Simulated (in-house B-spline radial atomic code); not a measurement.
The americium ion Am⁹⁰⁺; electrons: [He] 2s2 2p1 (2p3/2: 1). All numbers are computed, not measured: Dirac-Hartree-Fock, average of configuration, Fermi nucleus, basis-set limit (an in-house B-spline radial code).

Wanted: the electron density ρ(r) on a logarithmic scale.

The density falls from 5.1×10⁶ electrons/bohr³ at the inner end (r = 0.00021 bohr) to 0.001 at r = 0.228 bohr, a common measure of the size of an atom or ion. The steps in the slope mark the shells; the radial density has its minima at 0.026 bohr.

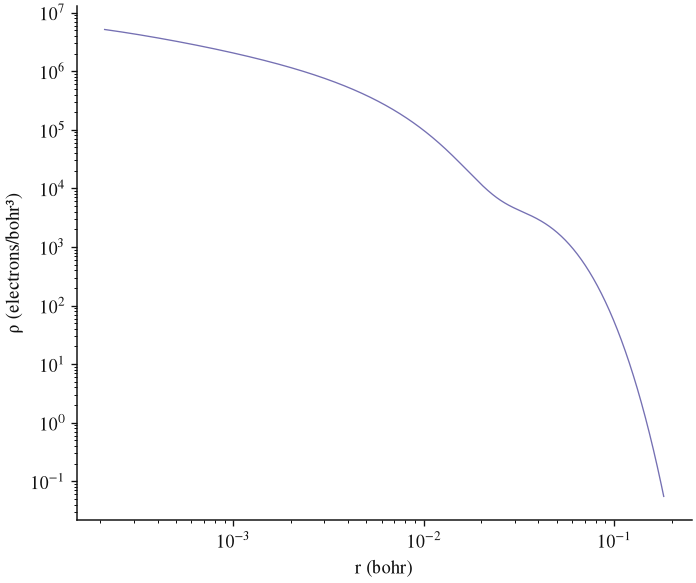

A run of the calculation behind this took 0.19 s on one thread (processor not recorded).
